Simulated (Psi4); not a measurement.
# AlNH3O (SMILES [NH2][Al][OH]) at UHF/cc-pV(D+d)Z

What is the vertical doublet–quartet gap of AlNH3O at UHF/cc-pV(D+d)Z? The job is set up through a Python script.

The results are computed with Psi4 1.11.

## Step 1: Starting point

AlNH3O: 6 atoms, total charge 0, spin state doublet. SMILES: `[NH2][Al][OH]`. The coordinates come from a PBE0-D4/def2-TZVP relaxation. This is one conformer, not always the lowest.

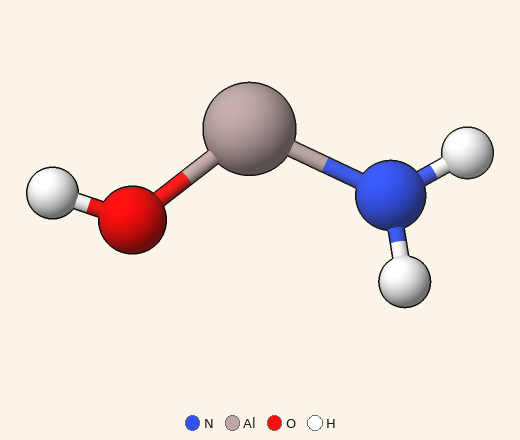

Viewed from a chosen angle; nitrogen blue, aluminium light grey, oxygen red, hydrogen white.

## Step 2: The energy at UHF/cc-pV(D+d)Z

The input, alh3no.py:

```python
import psi4

psi4.set_memory(1600000000)
psi4.set_num_threads(1)
psi4.core.set_output_file('alh3no.out', False)

molecule = psi4.geometry("""
0 2
N     -0.923900     0.240200    -0.760800
Al     0.595200     0.601300     0.070700
O      1.194100    -0.618500     1.101200
H     -1.434300    -0.623600    -0.657200
H     -1.394700     0.861600    -1.396800
H      2.005700    -0.525100     1.596800
symmetry c1
""")

options = {'reference': 'uhf', 'puream': True, 'scf_type': 'pk', 'maxiter': 100}
psi4.set_options(options)

e = psi4.energy("scf/cc-pV(D+d)Z", molecule=molecule)
print(f'total energy {e:.8f} hartree = {e * 27.211386:.5f} eV')
```

Started as:

```console
python alh3no.py
```

alh3no.out:

```text
[...]
  Running in c1 symmetry.
[...]
  Nuclear repulsion =   93.731213434316217
[...]
  Multiplicity = 2
[...]
  Nalpha       = 16
  Nbeta        = 15
[...]
    Number of basis functions: 66
[...]
   @UHF iter   1:  -372.84058939163378   -9.37942e-01   1.02325e-02 DIIS/ADIIS
[...]
   @UHF iter  10:  -373.04753789066399   -1.03484e-08   4.20257e-07 DIIS
[...]
   @S^2 Observed:                7.528702190E-01
[...]
    Orbital Energies [Eh]
    ---------------------
    Alpha Occupied:
       1A    -58.472973     2A    -20.527193     3A    -15.521592
       4A     -4.888532     5A     -3.204192     6A     -3.200691
       7A     -3.199248     8A     -1.294960     9A     -1.100018
      10A     -0.671560    11A     -0.629117    12A     -0.569556
      13A     -0.524260    14A     -0.484322    15A     -0.388828
      16A     -0.306494
    Alpha Virtual:
      17A      0.089307    18A      0.136953    19A      0.165766
      20A      0.235076    21A      0.264151    22A      0.277040
      23A      0.309582    24A      0.360813    25A      0.431308
[...]
  @UHF Final Energy:  -373.04753789066399
   => Energetics <=
    Nuclear Repulsion Energy =             93.7312134343162171
    One-Electron Energy =                -704.0092465209575039
    Two-Electron Energy =                 237.2304951959772836
    Total Energy =                       -373.0475378906639889
  UHF NO Occupations:
  HONO-2 :   14  A 1.9994289
  HONO-1 :   15  A 1.9993647
  HONO-0 :   16  A 1.0000000
  LUNO+0 :   17  A 0.0006353
  LUNO+1 :   18  A 0.0005711
[...]
 Multipole Moments:
 ------------------------------------------------------------------------------------
     Multipole            Electronic (a.u.)      Nuclear  (a.u.)        Total (a.u.)
 ------------------------------------------------------------------------------------
 L = 1.  Multiply by 2.5417464519 to convert [e a0] to [Debye]
 Dipole X            :          2.0784280           -1.9880953            0.0903327
 Dipole Y            :          1.5263805           -1.1262401            0.4001404
 Dipole Z            :          0.6051315           -0.7510462           -0.1459147
 Magnitude           :                                                    0.4353889
[...]
```

Standard output:

```text
total energy -373.04753789 hartree = -10151.14055 eV
```

It took 3.3 s on 1 thread of Intel Xeon at 2.60GHz (Ice Lake), shared host; peak memory 0.33 GiB.

## Step 3: The quartet at the same level

The input, run.py:

```python
import psi4

psi4.set_memory(1600000000)
psi4.set_num_threads(1)
psi4.set_output_file('alh3no.out', False)

m = psi4.geometry("""
0 4
N     -0.923900     0.240200    -0.760800
Al     0.595200     0.601300     0.070700
O      1.194100    -0.618500     1.101200
H     -1.434300    -0.623600    -0.657200
H     -1.394700     0.861600    -1.396800
H      2.005700    -0.525100     1.596800
units angstrom
symmetry c1
""")

psi4.set_options({
    'basis': 'cc-pV(D+d)Z',
    'reference': 'uhf',
    'puream': True,
    'scf_type': 'pk',
    'maxiter': 100,
})

e_tot, wfn = psi4.energy("hf", molecule=m, return_wfn=True)
print(f'hf energy: {e_tot:.10f} Eh')
for k, v in sorted(psi4.core.scalar_variables().items()):
    print(f'{k:45s} {v:18.10f}')
```

Started as:

```console
python run.py
```

alh3no.out:

```text
[...]
  Running in c1 symmetry.
[...]
  Nuclear repulsion =   93.731213434316217
[...]
  Multiplicity = 4
[...]
  Nalpha       = 17
  Nbeta        = 14
[...]
    Number of basis functions: 66
[...]
   @UHF iter   1:  -372.73683323866328   -8.34186e-01   8.39330e-03 ADIIS/DIIS
[...]
   @UHF iter  10:  -372.88772744985476   -1.76589e-08   4.01434e-07 DIIS
[...]
   @S^2 Observed:                3.760119632E+00
[...]
    Orbital Energies [Eh]
    ---------------------
    Alpha Occupied:
       1A    -58.448261     2A    -20.493487     3A    -15.719811
       4A     -4.868487     5A     -3.183698     6A     -3.183016
       7A     -3.180126     8A     -1.320118     9A     -1.267427
      10A     -0.801974    11A     -0.744191    12A     -0.671573
      13A     -0.629886    14A     -0.496652    15A     -0.473910
      16A     -0.312083    17A     -0.156689
    Alpha Virtual:
      18A      0.101222    19A      0.143658    20A      0.180511
      21A      0.191523    22A      0.278262    23A      0.320366
      24A      0.339318    25A      0.424550    26A      0.429318
[...]
  @UHF Final Energy:  -372.88772744985476
   => Energetics <=
    Nuclear Repulsion Energy =             93.7312134343162171
    One-Electron Energy =                -702.8846938903562886
    Two-Electron Energy =                 236.2657530061852640
    Total Energy =                       -372.8877274498547649
  UHF NO Occupations:
  HONO-2 :   15  A 1.0000000
  HONO-1 :   16  A 1.0000000
  HONO-0 :   17  A 1.0000000
  LUNO+0 :   18  A 0.0028156
  LUNO+1 :   19  A 0.0009526
[...]
 Multipole Moments:
 ------------------------------------------------------------------------------------
     Multipole            Electronic (a.u.)      Nuclear  (a.u.)        Total (a.u.)
 ------------------------------------------------------------------------------------
 L = 1.  Multiply by 2.5417464519 to convert [e a0] to [Debye]
 Dipole X            :          0.1431201           -1.9880953           -1.8449752
 Dipole Y            :          0.8750378           -1.1262401           -0.2512023
 Dipole Z            :         -0.3554812           -0.7510462           -1.1065274
 Magnitude           :                                                    2.1659730
[...]
```

The script printed:

```text
hf energy: -372.8877274499 Eh
CURRENT ENERGY                                   -372.8877274499
CURRENT REFERENCE ENERGY                         -372.8877274499
DD SOLVATION ENERGY                                 0.0000000000
HF KINETIC ENERGY                                 373.3008805378
HF POTENTIAL ENERGY                              -746.1886079876
HF TOTAL ENERGY                                  -372.8877274499
HF VIRIAL RATIO                                     1.9988932437
NUCLEAR REPULSION ENERGY                           93.7312134343
ONE-ELECTRON ENERGY                              -702.8846938904
PCM POLARIZATION ENERGY                             0.0000000000
PE ENERGY                                           0.0000000000
SCF ITERATION ENERGY                             -372.8877274499
SCF ITERATIONS                                     10.0000000000
SCF TOTAL ENERGY                                 -372.8877274499
TWO-ELECTRON ENERGY                               236.2657530062
```

Wall time 3.3 s (1 thread of Intel Xeon at 2.60GHz (Ice Lake), shared host); peak memory 0.33 GiB.

## Step 4: Outcome

At UHF/cc-pV(D+d)Z:

```
                                        quantity          value
                           doublet: total energy  -373.04754 Eh
                          doublet: dipole moment         1.11 D
     doublet: HOMO energy (highest over α and β)       -8.34 eV
      doublet: LUMO energy (lowest over α and β)        1.39 eV
                                   doublet: ⟨S²⟩          0.753
                           quartet: total energy  -372.88773 Eh
                          quartet: dipole moment         5.51 D
     quartet: HOMO energy (highest over α and β)       -4.26 eV
      quartet: LUMO energy (lowest over α and β)       -0.25 eV
                                   quartet: ⟨S²⟩          3.760
vertical energy of the quartet above the doublet       4.349 eV
```

**Reading.** At this shape the quartet lies 4.35 eV (420 kJ/mol) above the doublet.
